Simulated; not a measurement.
# Simulated STM of Fe monolayer on Pt(111), started ferromagnetic, part 2 of 4

Wanted: filled- and empty-state images of Fe monolayer on Pt(111), started ferromagnetic.

Plane-wave DFT, PBE, built-in PAW (the session's first sound run).

So far, work function, upper face (eV): step 2 (relaxation) 4.54.

## 3. Band densities for the images

This step: plane-wave DFT, PBE, built-in PAW; Tersoff-Hamann images.

In the Tersoff-Hamann model the current follows the density of the states between the Fermi level and the bias, at the tip's place. That density is a faint tail, so the mesh is dense, empty bands are added and converged tightly, and narrow windows give the spectrum.

Input file input.yaml:

```yaml
crystal:
  lattice:
    - [5.5437171645, 0.0, 0.0]
    - [1.3859292911, 2.4004999479, 0.0]
    - [0.0, 0.0, 26.012913167]
  atoms:
    - { symbol: Pt, position: [0.33333333, 0.66666667, 0.3267607878] }
    - { symbol: Pt, position: [0.83333333, 0.66666667, 0.3267607878] }
    - { symbol: Pt, position: [0.0, 0.0, 0.4137642326] }
    - { symbol: Pt, position: [0.5, 0.0, 0.4137642326] }
    - { symbol: Pt, position: [0.1663062304, 0.3328305351, 0.5035615524] }
    - { symbol: Pt, position: [0.6663062304, 0.3328305351, 0.5035615524] }
    - { symbol: Pt, position: [0.3321606298, 0.6683710021, 0.5957649384] }
    - { symbol: Pt, position: [0.8321606298, 0.6683710021, 0.5957649384] }
    - { symbol: Fe, position: [-0.0011621875, 0.0015771642, 0.6753638743], spin: 3.0 }
    - { symbol: Fe, position: [0.4988378125, 0.0015771642, 0.6753638743], spin: 3.0 }
magnetization:
  spin_polarized: true
kpoints:
  mp_grid: { grid: [12, 24, 1] }
hamiltonian:
  xc: pbe
scf:
  occupations: { method: fermi_dirac, width: 0.05 }
  convergence: { dr2_threshold: 1.0e-09 }
  n_extra_bands: 22
efield:
  axis: 3
  dipole_correction: true
  ramp_position: 0.97
  ramp_width: 0.06
output:
  band_densities:
    - { e_range: [-0.2, 0] }
    - { e_range: [-0.7, 0] }
    - { e_range: [-1.5, 0] }
    - { e_range: [0, 0.2] }
    - { e_range: [0, 0.7] }
    - { e_range: [0, 1.5] }
    - { e_range: [-2.0, -1.8] }
    - { e_range: [-1.8, -1.6] }
    - { e_range: [-1.6, -1.4] }
    - { e_range: [-1.4, -1.2] }
    - { e_range: [-1.2, -1.0] }
    - { e_range: [-1.0, -0.8] }
    - { e_range: [-0.8, -0.6] }
    - { e_range: [-0.6, -0.4] }
    - { e_range: [-0.4, -0.2] }
    - { e_range: [0.2, 0.4] }
    - { e_range: [0.4, 0.6] }
    - { e_range: [0.6, 0.8] }
    - { e_range: [0.8, 1.0] }
    - { e_range: [1.0, 1.2] }
    - { e_range: [1.2, 1.4] }
    - { e_range: [1.4, 1.6] }
    - { e_range: [1.6, 1.8] }
    - { e_range: [1.8, 2.0] }
  band_residual_tolerance: 0.0001
  dos: { projected: true, e_range: [-5, 4] }
  write_potential: true
  write_density: true
  volumetric_format: npy
```

Run with:

```sh
$ dft run input.yaml --threads 4 --pin off --max-ram 12288MiB --backend cpu --events-out ev --progress --plain --runs-dir out
```

Numbers of over 12 decimals in the logs are rounded to 6 here.

What it wrote:

```text
[...]
Crystal: 10 atoms, lattice volume = 346.172 Å³
Basis set: ecut = 420 eV, 6807 PW (Γ)
Bands: 110, of which v1, the nominal top of the filled ones, is band 88 counted from 1 (87 counted from 0)
Symmetry: 2 space group operations
k-points: 146 of 288 (time reversal used)
[...]
Starting moments: Σ|m| = 6 μB on 2 of 10 sites
[...]
SCF iter   1: F=—  HF=-109144.456215 eV  |F-HF|=—  |Δ(HF+E_count)|=         —  Δρ=3.78e-2 (↑3.40e-2 ↓3.78e-2)  dr2=8.15e1  dr2_m=1.17e-1  M=5.569 μB ∫|m|=5.932 μB  β_m=1.00  ethr=3.10e-3  p=0.000 e·Å  D=9.33e-7 V/Å  ΔV_dip=-0.00 eV  dr2_dipole=2.36e1  V_vac-E_F(+/−)=4.83/4.83 eV  ⟨swp⟩=7.6  Hψ=133081  notcnv=0  defer=568
[...]
SCF iter  22: F=-109142.237954 eV  HF=-109142.237954 eV  |F-HF|=4.37e-11  |Δ(HF+E_count)|=  7.28e-11  Δρ=2.72e-8 (↑2.72e-8 ↓2.05e-8)  dr2=1.43e-11  dr2_m=1.46e-12  M=6.506 μB ∫|m|=7.095 μB  ethr=1.00e-12  p=0.088 e·Å  D=4.61e-2 V/Å  ΔV_dip=-1.20 eV  dr2_dipole=6.09e-12  V_vac-E_F(+/−)=4.52/5.72 eV  ⟨swp⟩=15.4  Hψ=124135  notcnv=0
SCF 1 converged in 22 iterations: F = -109142.237954 eV  dr2 = 1.43e-11
[...]
SCF converged after 22 iterations
Magnetization: 6.5056 μB (91.2528 up, 84.7472 down)
Absolute magnetization: 7.0961 μB (∫|ρ↑−ρ↓|, with the PAW one-centre terms)
[...]
Per-site moments (μB) at R_I (Å): [(-0.020823, 1.143392), (-0.020823, 1.143392), (-0.028571, 1.143392), (-0.028571, 1.143392), (0.011098, 1.143392), (0.011098, 1.143392), (0.268489, 1.079430), (0.268489, 1.079430), (3.025866, 1.079430), (3.025866, 1.079430)]
Free energy (F): -109142.237954 eV
[...]
Internal energy: -109142.100222 eV  (E = F + TS)
E sigma→0 (E₀):  -109142.169088 eV
Entropy (-TS):   -0.137732 eV (-13.773 meV/atom)
Fermi energy:    6.426673 eV
Dipole field:    D = 0.046091 V/Å  (p = 0.088175 e·Å, saw-weighted, corrected)
Work function:   Φ+ = 4.5228 eV   Φ− = 5.7217 eV
[...]
--- Band table (eV; the first three rows and the last of 292) ---
  k-point 0 ↑: bands = [... 84 lower, 5.7655, 5.7706, 5.9721, 6.1138, 6.2378, 6.3604, 6.3628, 6.5200, ... 18 higher]
  k-point 1 ↑: bands = [... 84 lower, 5.5674, 5.7680, 5.9420, 6.0055, 6.1806, 6.3332, 6.3382, 6.3645, ... 18 higher]
  k-point 2 ↑: bands = [... 84 lower, 5.3885, 5.5254, 5.7737, 5.8840, 5.9285, 6.0695, 6.2952, 6.3729, ... 18 higher]
  k-point 145 ↓: bands = [... 84 lower, 7.1102, 7.1102, 7.3191, 7.3191, 7.7049, 7.7049, 8.5658, 8.5658, ... 18 higher]
--- Band densities, each state counted as filled ---
  window                                       electrons  max residual (eV)  cut levels
  e_range: [-0.2, 0]                 1.697917 + 2.524306             3.1e-6           0
  e_range: [-0.7, 0]                 5.156250 + 6.743056             3.1e-6           0
  e_range: [-1.5, 0]               11.333333 + 11.840278             3.1e-6           0
  e_range: [0, 0.2]                  0.913194 + 1.545139             5.9e-6           0
  e_range: [0, 0.7]                  2.520833 + 3.642361             4.5e-5           0
  e_range: [0, 1.5]                  3.854167 + 8.989583             4.9e-5           0
  e_range: [-2, -1.8]                1.968750 + 1.256944             2.7e-6           0
  e_range: [-1.8, -1.6]              1.996528 + 1.326389             2.8e-6           0
  e_range: [-1.6, -1.4]              1.722222 + 1.434028             2.8e-6           0
  e_range: [-1.4, -1.2]              1.659722 + 1.340278             2.7e-6           0
  e_range: [-1.2, -1]                1.763889 + 1.055556             2.8e-6           0
  e_range: [-1, -0.8]                1.343750 + 1.298611             2.4e-6           0
  e_range: [-0.8, -0.6]              1.333333 + 1.461806             2.7e-6           0
  e_range: [-0.6, -0.4]              1.288194 + 1.628472             2.7e-6           0
  e_range: [-0.4, -0.2]              1.468750 + 1.774306             2.7e-6           0
  e_range: [0.2, 0.4]                1.086806 + 0.906250             7.7e-6           0
  e_range: [0.4, 0.6]                0.322917 + 0.750000             4.1e-5           0
  e_range: [0.6, 0.8]                0.364583 + 1.170139             4.9e-5           0
  e_range: [0.8, 1]                  0.333333 + 1.270833             3.8e-5           0
  e_range: [1, 1.2]                  0.270833 + 1.250000             3.9e-5           0
  e_range: [1.2, 1.4]                0.375000 + 1.763889             2.9e-5           0
  e_range: [1.4, 1.6]                0.291667 + 0.500000             3.0e-5           0
  e_range: [1.6, 1.8]                0.270833 + 0.416667             2.5e-5           0
  e_range: [1.8, 2]                  0.364583 + 0.697917             4.2e-5           0
```

Elapsed: 14 min, on 4 threads of Arm Neoverse V1, shared host; peak memory 9.4 GiB.

This step gave:

```
energy at zero smearing        : -109142.1691 eV
total moment                   : 6.506 μB
work function, upper face      : 4.523 eV
work function, lower face      : 5.722 eV
dipole along the normal        : 0.08818 e·Å
decay constant at -0.2 V       : 1.197 Å⁻¹
decay constant at -0.7 V       : 1.195 Å⁻¹
decay constant at -1.5 V       : 1.221 Å⁻¹
decay constant at +0.2 V       : 1.067 Å⁻¹
decay constant at +0.7 V       : 1.053 Å⁻¹
decay constant at +1.5 V       : 1.041 Å⁻¹
step between the vacuum levels : -1.199 eV
```

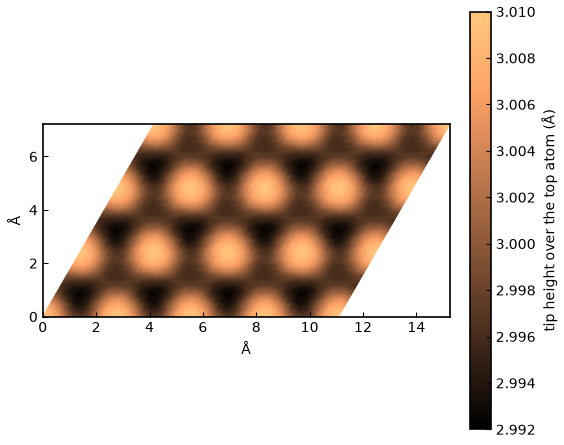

Tip height over the top atom over a1 and a2. Constant current at the density 7.217e-04 e/Å^3, sample bias +0.7 V. The cell is repeated, with its origin at the lower left corner.

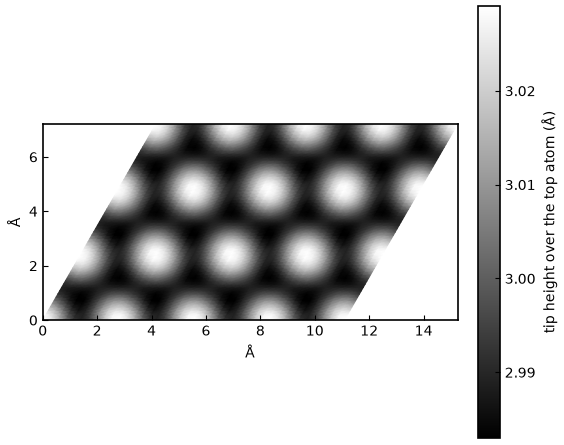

Tip height over the top atom over a1 and a2. Constant current at the density 1.232e-03 e/Å^3, sample bias +1.5 V, tip polarisation 0.4 along the up spin. The cell is repeated, with its origin at the lower left corner.

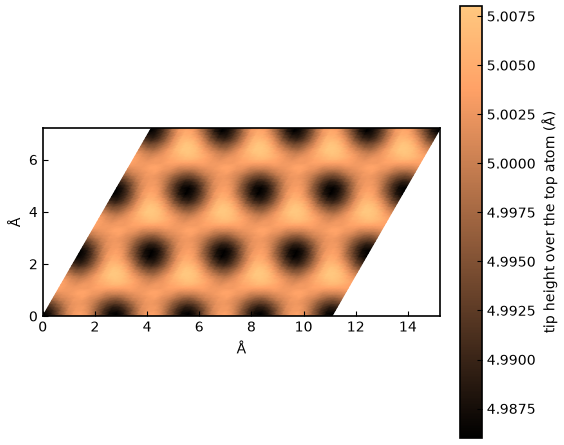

Tip height over the top atom over a1 and a2. Constant current at the density 1.089e-06 e/Å^3, sample bias -0.2 V. The cell is repeated, with its origin at the lower left corner.

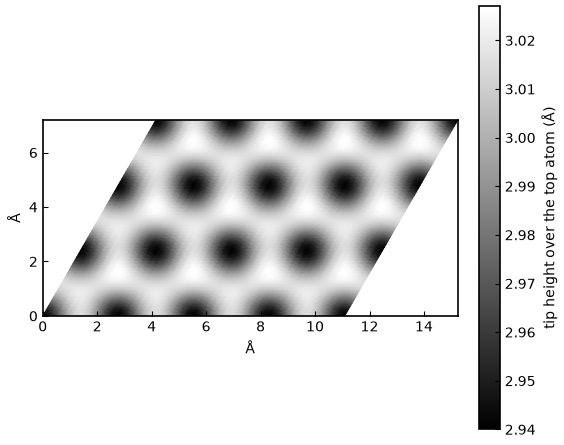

Tip height over the top atom over a1 and a2. Constant current at the density 3.101e-04 e/Å^3, sample bias -0.7 V. The cell is repeated, with its origin at the lower left corner.

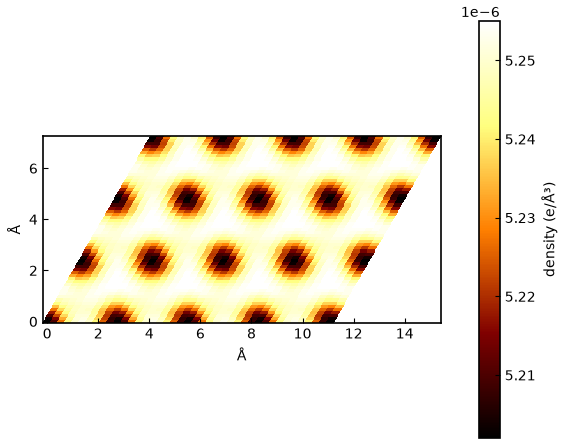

Density over a1 and a2. Constant height 5 Å over the top atom, sample bias -1.5 V, tip polarisation 0.4 along the up spin. The cell is repeated, with its origin at the lower left corner.

The local density of states 4 A over the top atom by energy, zero at the Fermi level; values in e/(Å³ eV):

```tsv
energy (eV)	mean over the cell	over the first top atom	over the second top atom	over Fe (atom 9)	over Pt (atom 7)
-1.90	9.2e-6	9.3e-6	9.3e-6	9.3e-6	9.1e-6
-1.70	1.3e-5	1.3e-5	1.3e-5	1.3e-5	1.3e-5
-1.50	2.2e-5	2.3e-5	2.3e-5	2.3e-5	2.2e-5
-1.30	2.8e-5	2.8e-5	2.8e-5	2.8e-5	2.8e-5
-1.10	3.1e-5	3.0e-5	3.0e-5	3.0e-5	3.1e-5
-0.90	4.0e-5	4.0e-5	4.0e-5	4.0e-5	4.1e-5
-0.70	3.8e-5	3.7e-5	3.7e-5	3.7e-5	3.8e-5
-0.50	3.1e-5	3.1e-5	3.1e-5	3.1e-5	3.1e-5
-0.30	3.4e-5	3.2e-5	3.2e-5	3.2e-5	3.5e-5
-0.10	5.9e-5	5.4e-5	5.4e-5	5.4e-5	6.3e-5
0.10	9.2e-5	9.1e-5	9.1e-5	9.1e-5	9.3e-5
0.30	2.6e-4	2.6e-4	2.6e-4	2.6e-4	2.6e-4
0.50	7.9e-5	8.0e-5	8.0e-5	8.0e-5	7.8e-5
0.70	9.0e-5	9.1e-5	9.1e-5	9.1e-5	8.9e-5
0.90	1.1e-4	1.1e-4	1.1e-4	1.1e-4	1.1e-4
1.10	9.4e-5	9.6e-5	9.6e-5	9.6e-5	9.2e-5
1.30	1.0e-4	1.1e-4	1.1e-4	1.1e-4	1.0e-4
1.50	1.1e-4	1.2e-4	1.2e-4	1.2e-4	1.1e-4
1.70	1.1e-4	1.1e-4	1.1e-4	1.1e-4	1.1e-4
1.90	2.0e-4	2.0e-4	2.0e-4	2.0e-4	2.0e-4
```

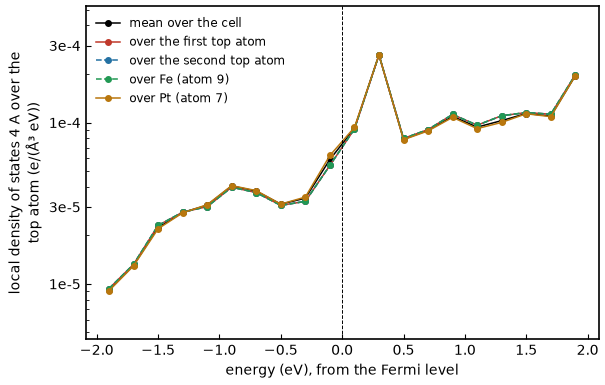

Local density of states 4 A over the top atom against energy.

Spin polarisation of the vacuum states at 4 A against energy, zero at the Fermi level:

```tsv
energy (eV)	mean over the cell	over the first top atom	over the second top atom	over Fe (atom 9)	over Pt (atom 7)
-1.90	0.0866	0.120	0.120	0.120	0.0567
-1.70	0.447	0.469	0.469	0.469	0.436
-1.50	0.664	0.679	0.679	0.679	0.656
-1.30	0.128	0.155	0.155	0.155	0.114
-1.10	0.0671	0.103	0.103	0.103	0.0548
-0.90	-0.0757	-0.0446	-0.0446	-0.0446	-0.0883
-0.70	0.142	0.179	0.179	0.179	0.127
-0.50	0.475	0.520	0.520	0.520	0.464
-0.30	0.402	0.490	0.490	0.490	0.371
-0.10	0.224	0.348	0.348	0.348	0.150
0.10	-0.713	-0.706	-0.706	-0.706	-0.718
0.30	-0.495	-0.490	-0.490	-0.490	-0.498
0.50	-0.282	-0.280	-0.280	-0.280	-0.282
0.70	-0.0420	-0.0454	-0.0454	-0.0454	-0.0356
0.90	0.146	0.133	0.133	0.133	0.155
1.10	0.348	0.321	0.321	0.321	0.374
1.30	0.317	0.251	0.251	0.251	0.341
1.50	0.0452	0.0373	0.0373	0.0373	0.0465
1.70	0.285	0.285	0.285	0.285	0.285
1.90	-0.0899	-0.0947	-0.0947	-0.0947	-0.0888
```

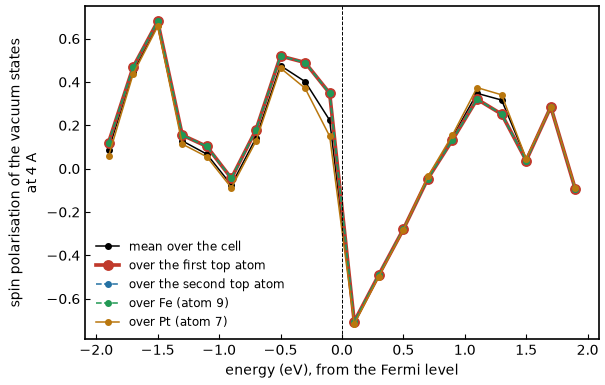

Spin polarisation of the vacuum states at 4 A, plotted against energy.

States from 0 to 0.2 eV. The planar mean of the window's density by height over the top atom:

```tsv
height over the top atom (Å)	planar mean of the window's density (e/Å³)
1.50	0.00244
1.75	0.00161
2.00	0.00103
2.25	6.5e-4
2.50	4.0e-4
2.75	2.5e-4
3.00	1.5e-4
3.25	8.9e-5
3.50	5.3e-5
3.75	3.1e-5
4.00	1.8e-5
4.25	1.1e-5
4.50	6.3e-6
4.75	3.6e-6
5.00	2.1e-6
5.25	1.2e-6
5.50	6.9e-7
5.75	4.0e-7
6.00	2.3e-7
6.25	1.3e-7
6.50	7.6e-8
6.75	4.4e-8
```

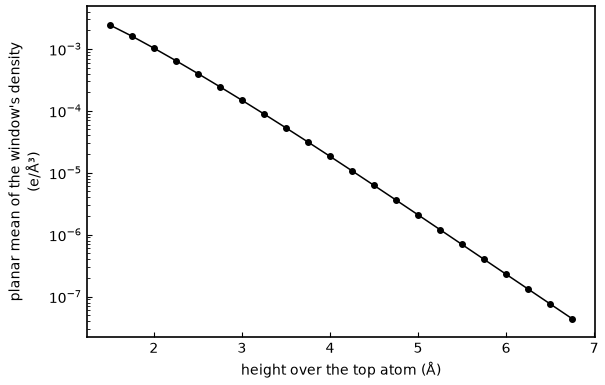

Planar mean of the window's density, plotted against height over the top atom.

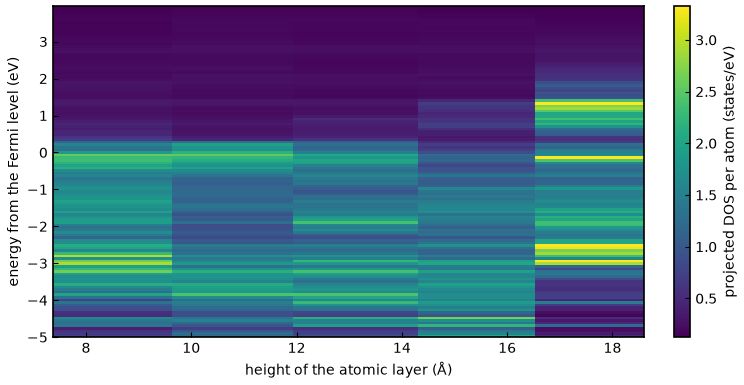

Projected DOS per atom over height of the atomic layer and energy from the Fermi level. Layers: Pt2 Pt2 Pt2 Pt2 Fe2 from below.

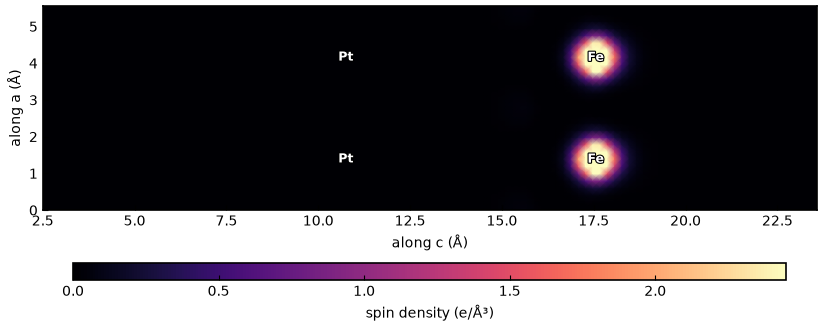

Spin density in the ca plane at fractional y = 0.000, with atoms of Pt and Fe within 0.2 Å of it. The map starts off the cell's origin, so that atoms lie inside it. The far vacuum is left out of the map.

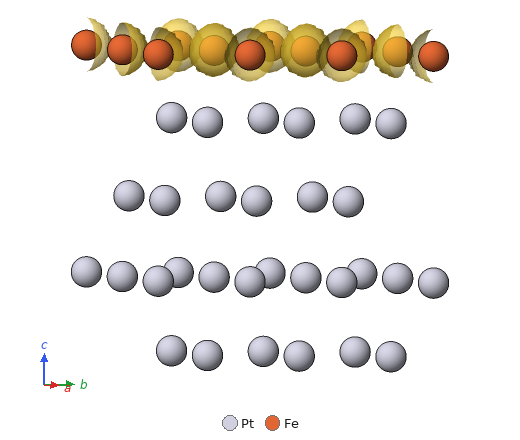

Surface of spin density = 0.39 e/Å³, which holds about 70 % of the integral of its size. 1×3×1 cells are drawn.

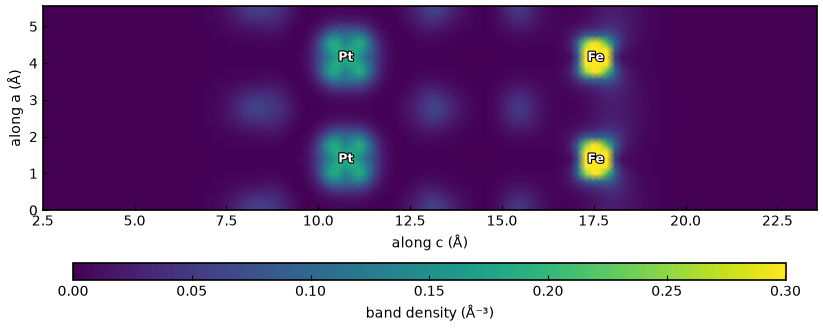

Band density in the ca plane at fractional y = 0.000, with atoms of Pt and Fe within 0.2 Å of it. The map starts off the cell's origin, so that atoms lie inside it. The far vacuum is left out of the map.

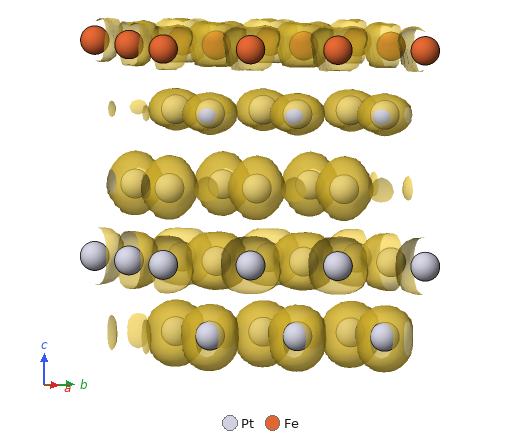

Surface of band density = 0.038 Å⁻³, which holds about 70 % of the integral of its size. 1×3×1 cells are drawn.

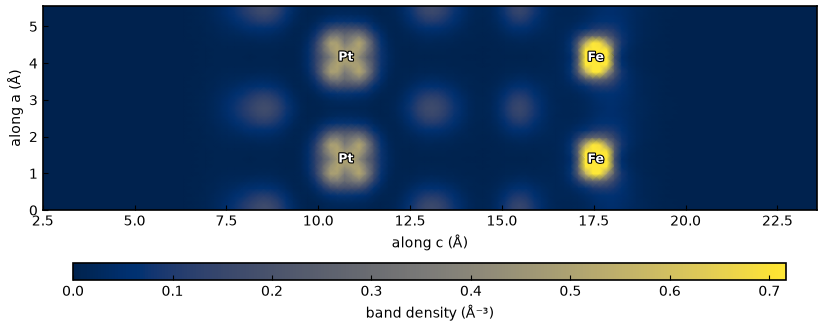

Band density in the ca plane at fractional y = 0.000, with atoms of Pt and Fe within 0.2 Å of it. The map starts off the cell's origin, so that atoms lie inside it. The far vacuum is left out of the map.

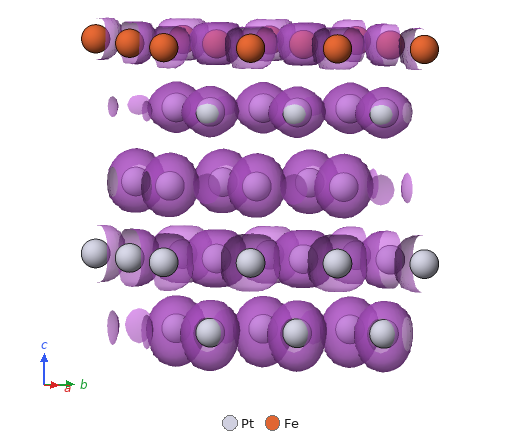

Surface of band density = 0.1 Å⁻³, which holds about 70 % of the integral of its size. 1×3×1 cells are drawn.

By hand: a state at energy E under a flat barrier decays with κ = 0.512 √(barrier in eV) Å⁻¹. For the window at +0.2 V the mean barrier is 4.52 − (+0.10) = 4.42 eV, so κ = 1.08 Å⁻¹ for states at the zone centre; the fit gives 1.07 Å⁻¹. The two agree.

Over the biases and setpoints the corrugation runs from 0.0016 to 0.15 Å.

(Continued in part 3 of 4.)

[Logs are printed without paths, hosts, clocks, repeated set-up lines and the standing remarks that a program may print on its own settings, such as how far it seeks lower states.]

[Hosts, paths, dates, database ids (printed as entryN), source tags and the programs' standing remarks are cut or masked in the printed files.]
